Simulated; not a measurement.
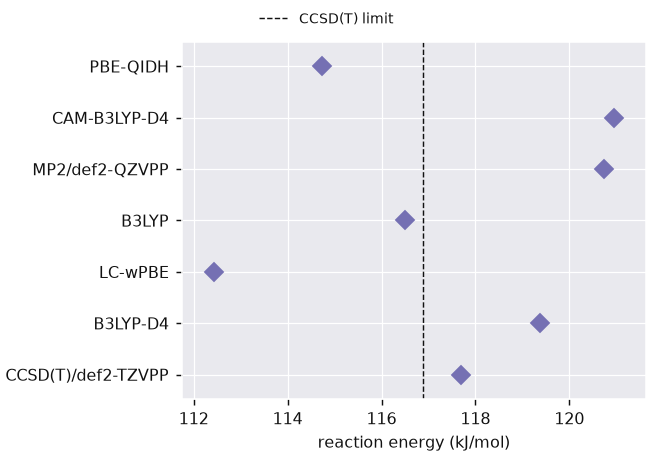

Electronic reaction energy of CH₂F₂OSi (F[Si]1(F)CO1) + H₂ ([H][H]) → CH₃FOSi (F[SiH]1CO1) + HF (F) (SMILES in brackets) at several levels (functionals in def2-TZVPP unless a basis is named), isolated molecules at PBE0-D4 triple-zeta geometries, minima by their frequencies, no zero-point or thermal terms. The line is frozen-core CCSD(T) at the basis limit (MP2 extrapolated from triple and quadruple zeta, plus CCSD(T) less MP2 in a smaller set). PBE-QIDH holds a correlation term that converges slowly with the basis, so part of the distance to the limit is basis error. No dispersion term is added to PBE-QIDH, B3LYP and LC-wPBE. The distance of MP2/def2-QZVPP and CCSD(T)/def2-TZVPP to the limit includes basis error.

**What do zero-point energy and temperature add?**

Zero-point change 11.7 kJ/mol; at 298.15 K and 1 bar the CCSD(T) limit plus thermal terms gives an enthalpy of reaction of 126.7 and a free energy of 119.6 kJ/mol (harmonic PBE0-D4 modes, ideal gas).

**Which level comes closest to the line (CCSD(T) limit), and which misses most?**

Closest B3LYP (116.5 kJ/mol), against 116.9 kJ/mol; farthest LC-wPBE (112.4 kJ/mol).
